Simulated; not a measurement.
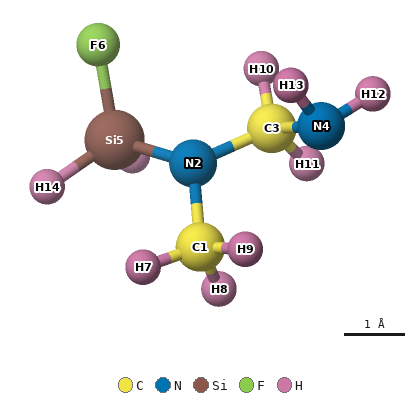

*The structure as given in the input (ball-and-stick view, seen at a tilt; atoms are numbered from 1 in the order of the input).*

Molecular dynamics of C2H9FN2Si (part 1 of 5)

System: C2H9FN2Si, SMILES CN(CN)[SiH2]F.
Method: RKS B3LYP-D4/STO-3G.

It belongs to a series of runs on one base structure; here: dynamics from the start. Figures and captions count atoms from 1; the log counts them from 0 in places.

**Input**
```yaml
crystal:
  periodic: [false, false, false]
  atoms:
    - { symbol: C, position_ang: [-1.041548, -0.51747, 1.093986] }
    - { symbol: "N", position_ang: [-0.22788, 0.280947, 0.127179] }
    - { symbol: C, position_ang: [0.94125, -0.493142, -0.374726] }
    - { symbol: "N", position_ang: [1.859179, -0.819857, 0.798701] }
    - { symbol: Si, position_ang: [-1.080523, 1.287107, -1.042946] }
    - { symbol: F, position_ang: [-0.040393, 2.467632, -1.503541] }
    - { symbol: H, position_ang: [-1.777029, 0.139752, 1.590653] }
    - { symbol: H, position_ang: [-1.592642, -1.361267, 0.622482] }
    - { symbol: H, position_ang: [-0.365325, -0.942078, 1.857083] }
    - { symbol: H, position_ang: [1.437303, 0.121078, -1.164262] }
    - { symbol: H, position_ang: [0.664164, -1.473577, -0.834597] }
    - { symbol: H, position_ang: [2.719127, -1.254092, 0.349899] }
    - { symbol: H, position_ang: [2.219523, 0.12678, 1.117713] }
    - { symbol: H, position_ang: [-2.245871, 1.822446, -0.367913] }
    - { symbol: H, position_ang: [-1.491135, 0.565041, -2.240209] }
basis:
  gaussian: { orbitals: STO-3G }
hamiltonian:
  xc: b3lyp
  dispersion: d4
md:
  timestep: 0.5
  n_steps: 166
  ensemble: nve
  temperature: 300.0
  initial_velocities: maxwell_boltzmann
  seed: 87914
  masses: [{ species: H, mass: 10.0 }]
scf:
  lower_state_search: "off"
```

Run on 1 thread of Arm Neoverse V1, 24 GiB of memory available, shared host.

Launched with:
```bash
dft run input.yaml --threads 1 --pin off --max-ram 2048MiB --backend cpu --events-out ev --progress --plain --runs-dir out
```

**The program's output**
```
Engine: dft, aarch64-unknown-linux-gnu
Functional definition: B3LYP
  parameter a0 = 0.2
  parameter ax = 0.72
  parameter ac = 0.81
  exchange = (1 - a0 - ax)*slater_x + ax*b88_x + a0*exact_x
  correlation = (1 - ac)*vwn_rpa_c + ac*lyp_c
these checks for a lower state are left out or cut short: stability, starts, cluster_reference, orbital_swaps, neighbouring_geometries, increment
639 factors; integrals over basis functions are off by at most 1.4e-5 eV
mean field evaluation 1: about -15596.5929 eV, gradient 2.9e1 eV
mean field evaluation 2: about -15596.6866 eV, gradient 3.0e1 eV
mean field evaluation 4: about -15599.3607 eV, gradient 4.1e-1 eV
mean field evaluation 8: about -15599.3037 eV, gradient 2.9e-2 eV
mean field -15599.30372075 eV, -573.2638381499 hartree, gradient 7.2e-6 eV, S^2 0.000000; 0 other end points of the search recorded, 0 dependent functions left out
the calculation of the forces begins
reference -15599.30393047 eV, -573.2638458570 hartree; 29, 29 occupied and 14, 14 virtual orbitals, 639 factors
md step     0: t =     0.00 fs  T =   300.0 K  F+E_penalty+E_count = -15599.81185975 eV  E_kin = 0.504114 eV  conserved = -15599.30774576 eV  (13 SCF iters)
these checks for a lower state are left out or cut short: stability, starts, cluster_reference, orbital_swaps, neighbouring_geometries, increment
639 factors; integrals over basis functions are off by at most 1.4e-5 eV
mean field evaluation 16: about -15599.3578 eV, gradient 4.0e-1 eV
mean field -15599.30138683 eV, -573.2637523797 hartree, gradient 3.5e-6 eV, S^2 0.000000; 0 other end points of the search recorded, 0 dependent functions left out
the calculation of the forces begins
reference -15599.30159639 eV, -573.2637600808 hartree; 29, 29 occupied and 14, 14 virtual orbitals, 639 factors
md step     1: t =     0.50 fs  T =   298.7 K  F+E_penalty+E_count = -15599.80967999 eV  E_kin = 0.501942 eV  conserved = -15599.30773839 eV  (13 SCF iters)
[... from here on the SCF iterations and repeated set-up lines of each step are left out, up to the last step ...]
md step     2: t =     1.00 fs  T =   295.0 K  F+E_penalty+E_count = -15599.80340105 eV  E_kin = 0.495683 eV  conserved = -15599.30771796 eV  (13 SCF iters)
md step     3: t =     1.50 fs  T =   289.0 K  F+E_penalty+E_count = -15599.79334843 eV  E_kin = 0.485662 eV  conserved = -15599.30768618 eV  (13 SCF iters)
md step     4: t =     2.00 fs  T =   281.1 K  F+E_penalty+E_count = -15599.78003382 eV  E_kin = 0.472389 eV  conserved = -15599.30764459 eV  (13 SCF iters)
md step     5: t =     2.50 fs  T =   271.7 K  F+E_penalty+E_count = -15599.76412135 eV  E_kin = 0.456525 eV  conserved = -15599.30759638 eV  (13 SCF iters)
md step     6: t =     3.00 fs  T =   261.2 K  F+E_penalty+E_count = -15599.74638090 eV  E_kin = 0.438836 eV  conserved = -15599.30754460 eV  (13 SCF iters)
md step     7: t =     3.50 fs  T =   250.0 K  F+E_penalty+E_count = -15599.72763806 eV  E_kin = 0.420145 eV  conserved = -15599.30749289 eV  (13 SCF iters)
md step     8: t =     4.00 fs  T =   238.8 K  F+E_penalty+E_count = -15599.70872002 eV  E_kin = 0.401276 eV  conserved = -15599.30744438 eV  (13 SCF iters)
md step     9: t =     4.50 fs  T =   227.9 K  F+E_penalty+E_count = -15599.69040441 eV  E_kin = 0.383003 eV  conserved = -15599.30740189 eV  (13 SCF iters)
md step    10: t =     5.00 fs  T =   217.8 K  F+E_penalty+E_count = -15599.67337269 eV  E_kin = 0.366005 eV  conserved = -15599.30736779 eV  (13 SCF iters)
md step    11: t =     5.50 fs  T =   208.8 K  F+E_penalty+E_count = -15599.65817204 eV  E_kin = 0.350828 eV  conserved = -15599.30734402 eV  (13 SCF iters)
md step    12: t =     6.00 fs  T =   201.1 K  F+E_penalty+E_count = -15599.64518681 eV  E_kin = 0.337855 eV  conserved = -15599.30733139 eV  (13 SCF iters)
md step    13: t =     6.50 fs  T =   194.8 K  F+E_penalty+E_count = -15599.63462343 eV  E_kin = 0.327293 eV  conserved = -15599.30733009 eV  (12 SCF iters)
md step    14: t =     7.00 fs  T =   189.9 K  F+E_penalty+E_count = -15599.62650768 eV  E_kin = 0.319168 eV  conserved = -15599.30733999 eV  (12 SCF iters)
md step    15: t =     7.50 fs  T =   186.5 K  F+E_penalty+E_count = -15599.62069259 eV  E_kin = 0.313334 eV  conserved = -15599.30735892 eV  (12 SCF iters)
md step    16: t =     8.00 fs  T =   184.2 K  F+E_penalty+E_count = -15599.61688246 eV  E_kin = 0.309497 eV  conserved = -15599.30738567 eV  (12 SCF iters)
md step    17: t =     8.50 fs  T =   182.8 K  F+E_penalty+E_count = -15599.61466076 eV  E_kin = 0.307244 eV  conserved = -15599.30741720 eV  (12 SCF iters)
md step    18: t =     9.00 fs  T =   182.1 K  F+E_penalty+E_count = -15599.61353076 eV  E_kin = 0.306080 eV  conserved = -15599.30745112 eV  (12 SCF iters)
md step    19: t =     9.50 fs  T =   181.8 K  F+E_penalty+E_count = -15599.61295702 eV  E_kin = 0.305472 eV  conserved = -15599.30748463 eV  (12 SCF iters)
md step    20: t =    10.00 fs  T =   181.4 K  F+E_penalty+E_count = -15599.61240977 eV  E_kin = 0.304895 eV  conserved = -15599.30751477 eV  (12 SCF iters)
md step    21: t =    10.50 fs  T =   180.8 K  F+E_penalty+E_count = -15599.61140904 eV  E_kin = 0.303869 eV  conserved = -15599.30754017 eV  (12 SCF iters)
md step    22: t =    11.00 fs  T =   179.7 K  F+E_penalty+E_count = -15599.60955919 eV  E_kin = 0.302001 eV  conserved = -15599.30755786 eV  (12 SCF iters)
md step    23: t =    11.50 fs  T =   177.9 K  F+E_penalty+E_count = -15599.60658273 eV  E_kin = 0.299016 eV  conserved = -15599.30756692 eV  (12 SCF iters)
md step    24: t =    12.00 fs  T =   175.4 K  F+E_penalty+E_count = -15599.60233878 eV  E_kin = 0.294772 eV  conserved = -15599.30756670 eV  (12 SCF iters)
md step    25: t =    12.50 fs  T =   172.1 K  F+E_penalty+E_count = -15599.59683254 eV  E_kin = 0.289275 eV  conserved = -15599.30755744 eV  (12 SCF iters)
md step    26: t =    13.00 fs  T =   168.2 K  F+E_penalty+E_count = -15599.59021163 eV  E_kin = 0.282671 eV  conserved = -15599.30754015 eV  (12 SCF iters)
md step    27: t =    13.50 fs  T =   163.8 K  F+E_penalty+E_count = -15599.58275022 eV  E_kin = 0.275234 eV  conserved = -15599.30751649 eV  (12 SCF iters)
md step    28: t =    14.00 fs  T =   159.1 K  F+E_penalty+E_count = -15599.57482238 eV  E_kin = 0.267334 eV  conserved = -15599.30748877 eV  (12 SCF iters)
md step    29: t =    14.50 fs  T =   154.4 K  F+E_penalty+E_count = -15599.56686617 eV  E_kin = 0.259407 eV  conserved = -15599.30745948 eV  (12 SCF iters)
md step    30: t =    15.00 fs  T =   149.9 K  F+E_penalty+E_count = -15599.55934315 eV  E_kin = 0.251911 eV  conserved = -15599.30743174 eV  (12 SCF iters)
md step    31: t =    15.50 fs  T =   146.0 K  F+E_penalty+E_count = -15599.55269382 eV  E_kin = 0.245286 eV  conserved = -15599.30740746 eV  (12 SCF iters)
md step    32: t =    16.00 fs  T =   142.8 K  F+E_penalty+E_count = -15599.54729900 eV  E_kin = 0.239910 eV  conserved = -15599.30738917 eV  (12 SCF iters)
md step    33: t =    16.50 fs  T =   140.5 K  F+E_penalty+E_count = -15599.54344412 eV  E_kin = 0.236066 eV  conserved = -15599.30737846 eV  (12 SCF iters)
md step    34: t =    17.00 fs  T =   139.2 K  F+E_penalty+E_count = -15599.54129444 eV  E_kin = 0.233919 eV  conserved = -15599.30737580 eV  (12 SCF iters)
md step    35: t =    17.50 fs  T =   139.0 K  F+E_penalty+E_count = -15599.54088365 eV  E_kin = 0.233502 eV  conserved = -15599.30738185 eV  (12 SCF iters)
md step    36: t =    18.00 fs  T =   139.7 K  F+E_penalty+E_count = -15599.54211222 eV  E_kin = 0.234717 eV  conserved = -15599.30739545 eV  (12 SCF iters)
md step    37: t =    18.50 fs  T =   141.2 K  F+E_penalty+E_count = -15599.54476174 eV  E_kin = 0.237347 eV  conserved = -15599.30741509 eV  (12 SCF iters)
md step    38: t =    19.00 fs  T =   143.5 K  F+E_penalty+E_count = -15599.54851860 eV  E_kin = 0.241080 eV  conserved = -15599.30743874 eV  (12 SCF iters)
md step    39: t =    19.50 fs  T =   146.1 K  F+E_penalty+E_count = -15599.55300631 eV  E_kin = 0.245542 eV  conserved = -15599.30746406 eV  (12 SCF iters)
md step    40: t =    20.00 fs  T =   149.0 K  F+E_penalty+E_count = -15599.55782238 eV  E_kin = 0.250334 eV  conserved = -15599.30748866 eV  (12 SCF iters)
md step    41: t =    20.50 fs  T =   151.8 K  F+E_penalty+E_count = -15599.56257610 eV  E_kin = 0.255066 eV  conserved = -15599.30751034 eV  (12 SCF iters)
md step    42: t =    21.00 fs  T =   154.4 K  F+E_penalty+E_count = -15599.56692335 eV  E_kin = 0.259396 eV  conserved = -15599.30752729 eV  (12 SCF iters)
md step    43: t =    21.50 fs  T =   156.5 K  F+E_penalty+E_count = -15599.57059531 eV  E_kin = 0.263057 eV  conserved = -15599.30753826 eV  (12 SCF iters)
md step    44: t =    22.00 fs  T =   158.2 K  F+E_penalty+E_count = -15599.57341869 eV  E_kin = 0.265876 eV  conserved = -15599.30754259 eV  (12 SCF iters)
md step    45: t =    22.50 fs  T =   159.4 K  F+E_penalty+E_count = -15599.57532589 eV  E_kin = 0.267786 eV  conserved = -15599.30754030 eV  (12 SCF iters)
md step    46: t =    23.00 fs  T =   160.0 K  F+E_penalty+E_count = -15599.57635495 eV  E_kin = 0.268823 eV  conserved = -15599.30753204 eV  (12 SCF iters)
md step    47: t =    23.50 fs  T =   160.2 K  F+E_penalty+E_count = -15599.57663875 eV  E_kin = 0.269121 eV  conserved = -15599.30751807 eV  (12 SCF iters)
md step    48: t =    24.00 fs  T =   160.0 K  F+E_penalty+E_count = -15599.57639034 eV  E_kin = 0.268889 eV  conserved = -15599.30750161 eV  (12 SCF iters)
md step    49: t =    24.50 fs  T =   159.7 K  F+E_penalty+E_count = -15599.57587353 eV  E_kin = 0.268390 eV  conserved = -15599.30748357 eV  (12 SCF iters)
md step    50: t =    25.00 fs  T =   159.4 K  F+E_penalty+E_count = -15599.57537816 eV  E_kin = 0.267913 eV  conserved = -15599.30746558 eV  (12 SCF iters)
md step    51: t =    25.50 fs  T =   159.3 K  F+E_penalty+E_count = -15599.57519104 eV  E_kin = 0.267741 eV  conserved = -15599.30744974 eV  (12 SCF iters)
md step    52: t =    26.00 fs  T =   159.6 K  F+E_penalty+E_count = -15599.57556804 eV  E_kin = 0.268130 eV  conserved = -15599.30743782 eV  (12 SCF iters)
md step    53: t =    26.50 fs  T =   160.2 K  F+E_penalty+E_count = -15599.57670923 eV  E_kin = 0.269279 eV  conserved = -15599.30742992 eV  (12 SCF iters)
md step    54: t =    27.00 fs  T =   161.5 K  F+E_penalty+E_count = -15599.57874372 eV  E_kin = 0.271316 eV  conserved = -15599.30742726 eV  (12 SCF iters)
md step    55: t =    27.50 fs  T =   163.2 K  F+E_penalty+E_count = -15599.58171604 eV  E_kin = 0.274286 eV  conserved = -15599.30743014 eV  (12 SCF iters)
md step    56: t =    28.00 fs  T =   165.5 K  F+E_penalty+E_count = -15599.58558198 eV  E_kin = 0.278144 eV  conserved = -15599.30743838 eV  (12 SCF iters)
md step    57: t =    28.50 fs  T =   168.3 K  F+E_penalty+E_count = -15599.59021092 eV  E_kin = 0.282759 eV  conserved = -15599.30745147 eV  (12 SCF iters)
md step    58: t =    29.00 fs  T =   171.3 K  F+E_penalty+E_count = -15599.59539422 eV  E_kin = 0.287925 eV  conserved = -15599.30746879 eV  (12 SCF iters)
md step    59: t =    29.50 fs  T =   174.6 K  F+E_penalty+E_count = -15599.60085808 eV  E_kin = 0.293369 eV  conserved = -15599.30748884 eV  (12 SCF iters)
md step    60: t =    30.00 fs  T =   177.8 K  F+E_penalty+E_count = -15599.60628214 eV  E_kin = 0.298772 eV  conserved = -15599.30751021 eV  (12 SCF iters)
md step    61: t =    30.50 fs  T =   180.8 K  F+E_penalty+E_count = -15599.61132095 eV  E_kin = 0.303789 eV  conserved = -15599.30753214 eV  (12 SCF iters)
md step    62: t =    31.00 fs  T =   183.3 K  F+E_penalty+E_count = -15599.61562520 eV  E_kin = 0.308072 eV  conserved = -15599.30755286 eV  (12 SCF iters)
md step    63: t =    31.50 fs  T =   185.3 K  F+E_penalty+E_count = -15599.61886681 eV  E_kin = 0.311296 eV  conserved = -15599.30757079 eV  (12 SCF iters)
md step    64: t =    32.00 fs  T =   186.4 K  F+E_penalty+E_count = -15599.62076305 eV  E_kin = 0.313178 eV  conserved = -15599.30758458 eV  (12 SCF iters)
md step    65: t =    32.50 fs  T =   186.6 K  F+E_penalty+E_count = -15599.62109883 eV  E_kin = 0.313506 eV  conserved = -15599.30759285 eV  (12 SCF iters)
md step    66: t =    33.00 fs  T =   185.8 K  F+E_penalty+E_count = -15599.61974740 eV  E_kin = 0.312153 eV  conserved = -15599.30759474 eV  (12 SCF iters)
md step    67: t =    33.50 fs  T =   183.9 K  F+E_penalty+E_count = -15599.61668549 eV  E_kin = 0.309096 eV  conserved = -15599.30758936 eV  (12 SCF iters)
md step    68: t =    34.00 fs  T =   181.2 K  F+E_penalty+E_count = -15599.61200463 eV  E_kin = 0.304427 eV  conserved = -15599.30757725 eV  (12 SCF iters)
md step    69: t =    34.50 fs  T =   177.6 K  F+E_penalty+E_count = -15599.60591029 eV  E_kin = 0.298352 eV  conserved = -15599.30755785 eV  (12 SCF iters)
md step    70: t =    35.00 fs  T =   173.3 K  F+E_penalty+E_count = -15599.59871777 eV  E_kin = 0.291185 eV  conserved = -15599.30753263 eV  (12 SCF iters)
md step    71: t =    35.50 fs  T =   168.6 K  F+E_penalty+E_count = -15599.59083281 eV  E_kin = 0.283330 eV  conserved = -15599.30750327 eV  (12 SCF iters)
md step    72: t =    36.00 fs  T =   163.8 K  F+E_penalty+E_count = -15599.58272464 eV  E_kin = 0.275253 eV  conserved = -15599.30747196 eV  (12 SCF iters)
md step    73: t =    36.50 fs  T =   159.2 K  F+E_penalty+E_count = -15599.57489037 eV  E_kin = 0.267449 eV  conserved = -15599.30744137 eV  (12 SCF iters)
md step    74: t =    37.00 fs  T =   155.0 K  F+E_penalty+E_count = -15599.56781357 eV  E_kin = 0.260399 eV  conserved = -15599.30741430 eV  (12 SCF iters)
md step    75: t =    37.50 fs  T =   151.5 K  F+E_penalty+E_count = -15599.56192142 eV  E_kin = 0.254528 eV  conserved = -15599.30739320 eV  (12 SCF iters)
md step    76: t =    38.00 fs  T =   148.9 K  F+E_penalty+E_count = -15599.55754549 eV  E_kin = 0.250165 eV  conserved = -15599.30738007 eV  (12 SCF iters)
md step    77: t =    38.50 fs  T =   147.3 K  F+E_penalty+E_count = -15599.55489065 eV  E_kin = 0.247514 eV  conserved = -15599.30737617 eV  (12 SCF iters)
md step    78: t =    39.00 fs  T =   146.8 K  F+E_penalty+E_count = -15599.55401618 eV  E_kin = 0.246635 eV  conserved = -15599.30738167 eV  (12 SCF iters)
md step    79: t =    39.50 fs  T =   147.3 K  F+E_penalty+E_count = -15599.55483245 eV  E_kin = 0.247437 eV  conserved = -15599.30739583 eV  (12 SCF iters)
md step    80: t =    40.00 fs  T =   148.6 K  F+E_penalty+E_count = -15599.55711326 eV  E_kin = 0.249696 eV  conserved = -15599.30741692 eV  (12 SCF iters)
md step    81: t =    40.50 fs  T =   150.6 K  F+E_penalty+E_count = -15599.56052291 eV  E_kin = 0.253080 eV  conserved = -15599.30744251 eV  (12 SCF iters)
md step    82: t =    41.00 fs  T =   153.1 K  F+E_penalty+E_count = -15599.56465446 eV  E_kin = 0.257185 eV  conserved = -15599.30746974 eV  (12 SCF iters)
md step    83: t =    41.50 fs  T =   155.7 K  F+E_penalty+E_count = -15599.56907453 eV  E_kin = 0.261579 eV  conserved = -15599.30749571 eV  (12 SCF iters)
md step    84: t =    42.00 fs  T =   158.2 K  F+E_penalty+E_count = -15599.57336896 eV  E_kin = 0.265851 eV  conserved = -15599.30751779 eV  (12 SCF iters)
md step    85: t =    42.50 fs  T =   160.5 K  F+E_penalty+E_count = -15599.57718403 eV  E_kin = 0.269650 eV  conserved = -15599.30753404 eV  (12 SCF iters)
md step    86: t =    43.00 fs  T =   162.3 K  F+E_penalty+E_count = -15599.58025813 eV  E_kin = 0.272715 eV  conserved = -15599.30754305 eV  (12 SCF iters)
md step    87: t =    43.50 fs  T =   163.6 K  F+E_penalty+E_count = -15599.58244234 eV  E_kin = 0.274897 eV  conserved = -15599.30754489 eV  (12 SCF iters)
md step    88: t =    44.00 fs  T =   164.3 K  F+E_penalty+E_count = -15599.58370442 eV  E_kin = 0.276165 eV  conserved = -15599.30753933 eV  (12 SCF iters)
md step    89: t =    44.50 fs  T =   164.6 K  F+E_penalty+E_count = -15599.58412344 eV  E_kin = 0.276595 eV  conserved = -15599.30752815 eV  (12 SCF iters)
md step    90: t =    45.00 fs  T =   164.5 K  F+E_penalty+E_count = -15599.58386814 eV  E_kin = 0.276355 eV  conserved = -15599.30751311 eV  (12 SCF iters)
md step    91: t =    45.50 fs  T =   164.1 K  F+E_penalty+E_count = -15599.58316915 eV  E_kin = 0.275673 eV  conserved = -15599.30749636 eV  (12 SCF iters)
md step    92: t =    46.00 fs  T =   163.5 K  F+E_penalty+E_count = -15599.58228524 eV  E_kin = 0.274805 eV  conserved = -15599.30748007 eV  (12 SCF iters)
md step    93: t =    46.50 fs  T =   163.1 K  F+E_penalty+E_count = -15599.58146881 eV  E_kin = 0.274003 eV  conserved = -15599.30746627 eV  (12 SCF iters)
md step    94: t =    47.00 fs  T =   162.7 K  F+E_penalty+E_count = -15599.58093424 eV  E_kin = 0.273478 eV  conserved = -15599.30745652 eV  (12 SCF iters)
md step    95: t =    47.50 fs  T =   162.7 K  F+E_penalty+E_count = -15599.58083242 eV  E_kin = 0.273380 eV  conserved = -15599.30745193 eV  (12 SCF iters)
md step    96: t =    48.00 fs  T =   162.9 K  F+E_penalty+E_count = -15599.58123345 eV  E_kin = 0.273781 eV  conserved = -15599.30745274 eV  (12 SCF iters)
md step    97: t =    48.50 fs  T =   163.5 K  F+E_penalty+E_count = -15599.58212011 eV  E_kin = 0.274661 eV  conserved = -15599.30745917 eV  (12 SCF iters)
md step    98: t =    49.00 fs  T =   164.2 K  F+E_penalty+E_count = -15599.58338907 eV  E_kin = 0.275919 eV  conserved = -15599.30747029 eV  (12 SCF iters)
md step    99: t =    49.50 fs  T =   165.1 K  F+E_penalty+E_count = -15599.58486255 eV  E_kin = 0.277378 eV  conserved = -15599.30748451 eV  (12 SCF iters)
md step   100: t =    50.00 fs  T =   165.9 K  F+E_penalty+E_count = -15599.58630815 eV  E_kin = 0.278807 eV  conserved = -15599.30750121 eV  (12 SCF iters)
md step   101: t =    50.50 fs  T =   166.6 K  F+E_penalty+E_count = -15599.58745924 eV  E_kin = 0.279941 eV  conserved = -15599.30751818 eV  (12 SCF iters)
md step   102: t =    51.00 fs  T =   166.9 K  F+E_penalty+E_count = -15599.58804293 eV  E_kin = 0.280509 eV  conserved = -15599.30753414 eV  (12 SCF iters)
```

Cost: the B3LYP-D4/STO-3G dynamics run behind this (15 atoms in its input) took 7.1 min on one thread of Arm Neoverse V1. The machine was shared, so the time is rough. The program was a development build.
